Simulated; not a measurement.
# Molecular dynamics of BNH₆ClO₂F (part 3 of 3)

Continued. System: BNH₆ClO₂F. Method: UKS PBE0/STO-3G. It belongs to a series of runs on one base structure; here: dynamics from the start.

Geometry of the input (Å):
```
B  -0.3102  -1.1713  -0.4099
Cl 1.7382  -0.4466  -0.4570
O  -0.5017  -1.9697  -1.4663
O  -0.5778  -1.4838  0.8704
H  -0.5405  1.1905  0.0411
F  -1.0086  0.3358  -0.6707
H  1.2728  1.0155  0.3961
N  0.3350  1.8837  0.7708
H  -0.3767  -1.5880  -2.3318
H  -0.7739  -2.4054  1.0293
H  0.1869  1.8232  1.7639
H  0.5566  2.8160  0.4642
```

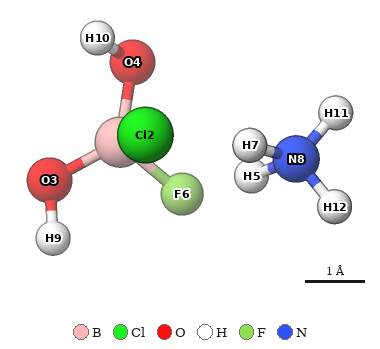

**Figure 1.** The geometry at step 97 of the log (ball-and-stick view, seen at a tilt; atoms are numbered from 1 in the order of the input).

Trajectory as extended XYZ, continued
```
12
Properties=species:S:1:pos:R:3:forces:R:3 step=44 time_fs=22.0 energy=-21327.67540 temperature=564.8
B    -0.3261   -1.0914   -0.4290   -0.6301   2.0182  -1.7813
Cl    1.7313   -0.3909   -0.3865    1.0964  -1.3303  -0.8585
O    -0.6331   -1.9056   -1.5041    0.2897  -0.2468  -1.4358
O    -0.5489   -1.4775    0.8582    0.1797  -4.0686   1.0419
H    -0.5630    1.0509    0.0506    2.8672   2.3419   1.7910
F    -0.8958    0.2554   -0.5932   -1.9409  -2.4747  -2.1840
H     1.1931    0.8288    0.4079   -1.6316   2.9399   0.8999
N     0.3451    1.7371    0.6214   -1.5258  -0.0308   0.4644
H    -0.5758   -1.4714   -2.4522    0.1565  -0.2684   2.0629
H    -0.3829   -2.5383    0.8124   -0.4914   2.7529   0.5307
H    -0.0530    1.9420    1.6338    1.6391   0.0143  -2.2065
H     0.4794    2.6585    0.0441   -0.0089  -1.6477   1.6753
12
Properties=species:S:1:pos:R:3:forces:R:3 step=53 time_fs=26.5 energy=-21327.76548 temperature=631.4
B    -0.3097   -1.1379   -0.4368   -0.8434   4.8520  -0.1393
Cl    1.7338   -0.3799   -0.3754    0.6950  -0.7667  -0.3871
O    -0.6521   -1.8734   -1.4911   -0.2079  -3.0440  -0.6910
O    -0.5515   -1.5081    0.8380   -1.0970   2.0402   1.3199
H    -0.4252    1.1515    0.1686   -3.2587  -2.8451  -2.9700
F    -0.9025    0.2647   -0.6011   -0.1298  -1.8451   0.1532
H     1.0778    0.9604    0.4530    1.9861  -1.0959  -0.5057
N     0.3366    1.7093    0.5873    1.3578   2.6236   2.5911
H    -0.5709   -1.4647   -2.3773    0.3232   0.8990  -0.8771
H    -0.3078   -2.4134    1.0220    0.7981  -2.8466   0.3971
H     0.1269    1.9560    1.5295   -0.2888   0.2428   2.7485
H     0.5227    2.5775    0.1307    0.6654   1.7856  -1.6397
12
Properties=species:S:1:pos:R:3:forces:R:3 step=62 time_fs=31.0 energy=-21327.80790 temperature=663.5
B    -0.3044   -1.1095   -0.4467    0.5936   0.7637   2.1095
Cl    1.7404   -0.3742   -0.3672    0.6073  -1.5296  -0.9637
O    -0.6722   -1.8713   -1.4914    0.3369  -0.6097  -2.8546
O    -0.5616   -1.5370    0.8382    0.0596  -1.2216   1.9407
H    -0.5552    0.9833   -0.0264    2.4067   3.1355   2.8207
F    -0.9147    0.2538   -0.6119   -2.3685  -3.5198  -2.5933
H     1.2079    1.0138    0.4423   -1.3761   0.8628   0.0283
N     0.3319    1.7153    0.5843    1.6245   2.5138   2.0288
H    -0.5226   -1.3489   -2.3656   -0.1617  -0.6390   0.8316
H    -0.1806   -2.4445    1.2188   -0.5772   2.1744  -1.8979
H     0.3239    1.9806    1.6583   -0.3930  -0.4963  -2.4085
H     0.6367    2.6271    0.0681   -0.7519  -1.4344   0.9585
12
Properties=species:S:1:pos:R:3:forces:R:3 step=71 time_fs=35.5 energy=-21328.20519 temperature=965.9
B    -0.2949   -1.0624   -0.4239   -1.2121  -1.3921   0.5379
Cl    1.7502   -0.3759   -0.3637    0.3981  -0.6636  -0.4710
O    -0.6888   -1.8818   -1.5176    1.4359   0.5256   0.0819
O    -0.5769   -1.5667    0.8549   -1.6508   2.9999  -0.5789
H    -0.4429    1.1285    0.0686   -0.8750  -1.1474  -0.4234
F    -0.9436    0.2175   -0.6389    0.3355   0.9323   0.9844
H     1.2177    1.0927    0.4069   -0.6301  -0.9270  -0.2748
N     0.3463    1.7532    0.6041    1.9286  -0.4827  -1.1087
H    -0.4793   -1.2727   -2.3021   -0.2526  -0.3688  -0.3950
H    -0.0548   -2.3093    1.1740    1.5935  -1.8814   0.0447
H     0.4201    1.9569    1.5819   -0.8380   0.5635   2.3543
H     0.6515    2.5634    0.0787   -0.2330   1.8417  -0.7511
12
Properties=species:S:1:pos:R:3:forces:R:3 step=79 time_fs=39.5 energy=-21328.11329 temperature=895.9
B    -0.3018   -1.0402   -0.3957   -1.8965  -1.8679  -2.0294
Cl    1.7607   -0.3811   -0.3631   -0.0139  -0.4091  -0.2595
O    -0.6900   -1.8876   -1.5394    2.0243   1.5813   0.2858
O    -0.5984   -1.5746    0.8698    2.4627  -1.4973   1.0301
H    -0.4367    1.1825    0.1587   -1.2349  -0.8976  -0.9108
F    -0.9703    0.1875   -0.6591    0.7554   2.0437   1.8159
H     1.1372    1.0531    0.3416    1.1726  -0.7287   0.0143
N     0.3828    1.7928    0.6191    0.1462   1.7101   0.7959
H    -0.4739   -1.2471   -2.3342   -0.4456  -0.9921   0.6988
H     0.1644   -2.3074    1.0681   -2.1924   1.9079  -0.6652
H     0.3830    1.9852    1.6803   -0.3015  -0.1921  -1.6388
H     0.5971    2.6712    0.0517   -0.4765  -0.6581   0.8628
12
Properties=species:S:1:pos:R:3:forces:R:3 step=88 time_fs=44.0 energy=-21327.67133 temperature=557.0
B    -0.3421   -1.0475   -0.3951   -2.0455  -1.9572  -2.0297
Cl    1.7728   -0.3896   -0.3639   -0.1458  -0.7919  -0.3443
O    -0.6704   -1.8820   -1.5529    1.3379   0.2980   1.9766
O    -0.6047   -1.5895    0.8929   -0.6351   2.0757  -1.3559
H    -0.5843    1.1050    0.1137    2.2362   1.1080   0.3200
F    -0.9940    0.1735   -0.6652    0.1021   2.6654   1.5628
H     1.1921    0.9463    0.2916   -0.7767   2.3634   0.9525
N     0.4227    1.8468    0.6373   -2.3892  -4.0743  -2.5969
H    -0.5186   -1.3031   -2.3622    0.0461   0.2749  -0.2711
H     0.1948   -2.1376    0.8856    1.8345  -2.2704   1.1854
H     0.2959    2.0161    1.6469    0.1342   0.1257   0.5854
H     0.4809    2.7492    0.1255    0.3012   0.1825   0.0153
12
Properties=species:S:1:pos:R:3:forces:R:3 step=97 time_fs=48.5 energy=-21328.07781 temperature=870.7
B    -0.4160   -1.0864   -0.4281   -0.7116   0.6531  -0.0274
Cl    1.7837   -0.4014   -0.3663   -0.6544   0.3664   0.1754
O    -0.6352   -1.8732   -1.5470    0.5407  -0.7401  -0.5662
O    -0.6025   -1.5923    0.9022    2.9067  -0.9899  -1.4959
H    -0.3908    1.1882    0.1034   -0.3558  -0.4464  -0.2820
F    -1.0151    0.1864   -0.6545    0.9221   2.0583   1.6639
H     1.1895    1.1681    0.3787    2.6639  -1.6382  -0.6158
N     0.4304    1.8573    0.6266   -4.2083   1.9193   0.9451
H    -0.5543   -1.3246   -2.4072   -0.0125  -0.1596   0.8814
H     0.2911   -2.1800    0.8925   -2.2283   0.8689   0.7690
H     0.2225    2.0409    1.6658    0.4777  -0.9695  -1.1480
H     0.4103    2.8338    0.2105    0.6598  -0.9224  -0.2994
12
Properties=species:S:1:pos:R:3:forces:R:3 step=106 time_fs=53.0 energy=-21328.07504 temperature=866.9
B    -0.5039   -1.1151   -0.4587    0.4720   2.1113   3.3643
Cl    1.7916   -0.4113   -0.3678    0.0758   1.1284   0.4162
O    -0.5929   -1.8761   -1.5421   -0.0911  -1.8012  -2.0303
O    -0.5785   -1.5972    0.8922   -1.9018   2.0973  -1.8779
H    -0.2590    1.1790    0.0284   -1.1790  -0.6682  -0.0555
F    -1.0276    0.2187   -0.6276    1.0545   0.1066   0.9777
H     1.4559    1.2425    0.4061   -2.3408  -0.4360  -0.3029
N     0.4017    1.8742    0.6166    2.8302  -1.4690  -1.3822
H    -0.5958   -1.3248   -2.3886    0.0061  -0.0472   0.3065
H     0.1684   -2.2009    1.0482    1.5175  -1.3610  -0.0204
H     0.1999    1.9354    1.6237   -0.3778  -0.0959   0.7768
H     0.4421    2.8305    0.2183   -0.0655   0.4349  -0.1722
12
Properties=species:S:1:pos:R:3:forces:R:3 step=115 time_fs=57.5 energy=-21327.99579 temperature=806.8
B    -0.5818   -1.1125   -0.4388    2.3965  -0.1169   1.3572
Cl    1.7996   -0.4156   -0.3672   -0.0028   1.0076   0.2967
O    -0.5522   -1.8995   -1.5544   -0.6099  -0.1875  -0.2267
O    -0.5646   -1.5881    0.8652   -0.1718  -0.1954   0.5674
H    -0.3270    1.0810   -0.0449    0.6038   1.5635   1.0914
F    -1.0305    0.2532   -0.5909   -0.0795  -0.7835   0.1863
H     1.3977    1.2103    0.3723   -1.8927   0.0100  -0.0818
N     0.3992    1.8758    0.5929    0.7314  -2.8711  -0.7073
H    -0.6239   -1.3049   -2.3638    0.0672   0.0241  -0.1720
H     0.1314   -2.3105    1.1497   -1.2272   1.3578  -1.6112
H     0.1383    1.7971    1.6372    0.4875   0.8180  -1.4700
H     0.4758    2.8646    0.2123   -0.3024  -0.6266   0.7699
12
Properties=species:S:1:pos:R:3:forces:R:3 step=124 time_fs=62.0 energy=-21328.03775 temperature=838.3
B    -0.6199   -1.1061   -0.3974    2.1008   0.6570  -3.2780
Cl    1.8072   -0.4142   -0.3649   -0.3690   0.9570   0.3182
O    -0.5183   -1.9265   -1.5698   -1.1008   1.9494   0.6859
O    -0.5611   -1.5714    0.8412   -1.7102   0.9265   2.1478
H    -0.3509    1.2113    0.0370   -1.2925  -0.1180  -0.7904
F    -1.0328    0.2800   -0.5511   -0.2608  -1.6292   0.1582
H     1.1224    1.0972    0.2935    3.2855  -1.8015  -0.7210
N     0.4021    1.8442    0.5563   -1.9929   0.5440   0.1389
H    -0.6473   -1.2719   -2.3627    0.2584  -0.7409   0.7936
H     0.0105   -2.3436    1.0270    0.6308  -0.9762  -0.4496
H     0.1342    1.7825    1.5359    0.1128   0.0294   1.5082
H     0.4708    2.8404    0.2917    0.3377   0.2024  -0.5118
12
Properties=species:S:1:pos:R:3:forces:R:3 step=132 time_fs=66.0 energy=-21328.11213 temperature=895.0
B    -0.6229   -1.0919   -0.4032    0.5302   1.5550  -3.6673
Cl    1.8130   -0.4090   -0.3617    1.0381  -0.8348  -0.5118
O    -0.4983   -1.9361   -1.5713   -0.8557   1.8720   1.7242
O    -0.5729   -1.5510    0.8391    0.8095  -2.6869   2.3593
H    -0.4933    1.3549    0.0430    0.9046   0.0421   0.2437
F    -1.0377    0.2894   -0.5153   -0.9857  -3.0490  -0.9048
H     1.2378    0.8160    0.1478   -0.8233   2.0624   0.7368
N     0.3862    1.8139    0.5257   -0.0466  -0.2398   1.3789
H    -0.6389   -1.2860   -2.3405    0.1448  -0.2366  -0.0730
H    -0.0348   -2.4537    0.8443   -1.2845   1.7775  -0.0678
H     0.1736    1.7929    1.5706    0.4208  -0.1085  -0.8368
H     0.5082    2.8316    0.3134    0.1477  -0.1533  -0.3814
12
Properties=species:S:1:pos:R:3:forces:R:3 step=141 time_fs=70.5 energy=-21328.13624 temperature=912.5
B    -0.6165   -1.0510   -0.4614    0.1372   1.0557   1.5445
Cl    1.8248   -0.4078   -0.3607    1.0592  -0.6097  -0.5289
O    -0.4852   -1.9281   -1.5522   -0.8217   1.7079  -0.1479
O    -0.5832   -1.5463    0.8592   -0.4134   0.1378  -1.6129
H    -0.5463    1.4942    0.0673   -0.0404  -1.1973  -0.1791
F    -1.0520    0.2724   -0.4837   -1.0636  -1.8324  -1.5688
H     1.2536    0.8470    0.1092   -1.1746   1.2112   0.5457
N     0.3704    1.7807    0.5049    1.7686   2.2440   0.6944
H    -0.6098   -1.3162   -2.3713    0.2263  -0.7461   0.4352
H    -0.2184   -2.4460    0.6226    0.3028  -1.0979   0.8039
H     0.2621    1.7801    1.5451   -0.0572  -0.2348   0.0513
H     0.5729    2.7948    0.2689    0.0768  -0.6383  -0.0375
12
Properties=species:S:1:pos:R:3:forces:R:3 step=150 time_fs=75.0 energy=-21327.87319 temperature=712.0
B    -0.6032   -0.9972   -0.4968    2.1189  -2.6504   3.8491
Cl    1.8422   -0.4103   -0.3630   -0.3200   0.8562  -0.1154
O    -0.4814   -1.9040   -1.5291   -0.7742   0.2909  -0.0711
O    -0.5974   -1.5468    0.8610   -0.1804  -1.3429  -3.1104
H    -0.5718    1.4225    0.0700    0.5294  -1.2790  -0.1567
F    -1.0782    0.2395   -0.4677   -1.8306   2.3744  -1.4627
H     1.0964    1.0742    0.1607    2.2294  -3.2504  -1.1363
N     0.3703    1.7735    0.4944   -1.3877   3.2700   2.1864
H    -0.5545   -1.4116   -2.3992    0.0770   0.1192  -0.4753
H    -0.3732   -2.5260    0.5718   -0.1401   1.1019   1.1500
H     0.3536    1.7285    1.5536   -0.0872   0.1431  -0.7257
H     0.6693    2.7242    0.1920   -0.2345   0.3671   0.0681
```

Results in brief

| quantity | value |
| --- | --- |
| outcome | finished |
| mean temperature over the second half | 757 K |
| trajectory | 150 steps, 75 fs |
| ensemble | nve |
| temperature in the input | 300.0 K |
| time step | 0.5 fs |
| potential energy (last step) | −21327.8732 eV |
| mean-field energy (last step) | −21327.8732 eV |
| largest force (length of the vector) (last step) | 5.131 eV/Å |
| wall time | 17 min |
| peak memory | 0.17 GiB |

So short a trajectory is not equilibrated.

Hardware: one thread of Arm Neoverse N1. The host was shared with other jobs. The program was a development build.
